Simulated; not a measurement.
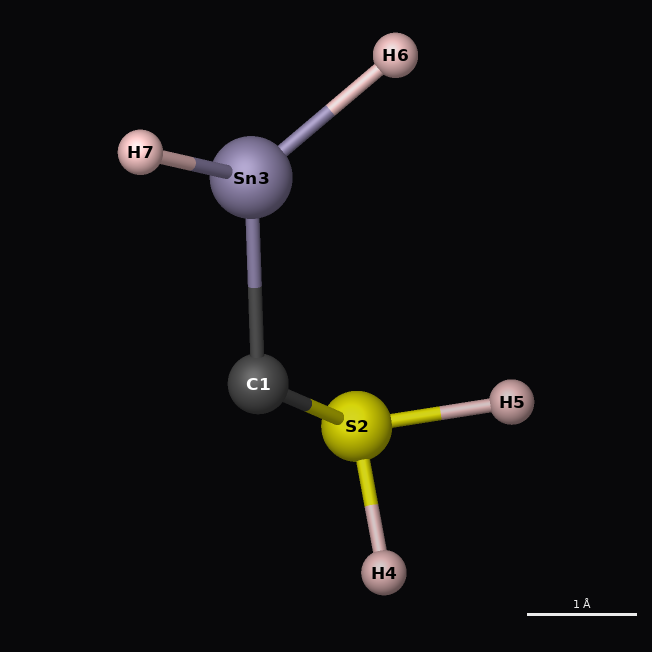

Atoms carry their numbers in the input. The geometry was computed by an optimisation with PBE-D4/def2-SVP. No frequency run is at hand to confirm it as a minimum.

Give the bond lengths.

```csv
bond,length (Å)
C1–S2,1.706
C1–Sn3,2.013
S2–H4,1.383
S2–H5,1.446
Sn3–H6,1.745
Sn3–H7,1.723
```

Time and hardware: the calculation behind this (7 atoms in its input) took 41 s (wall time) on 2 threads of Arm Neoverse V1. The host was shared, and the program was a development build.
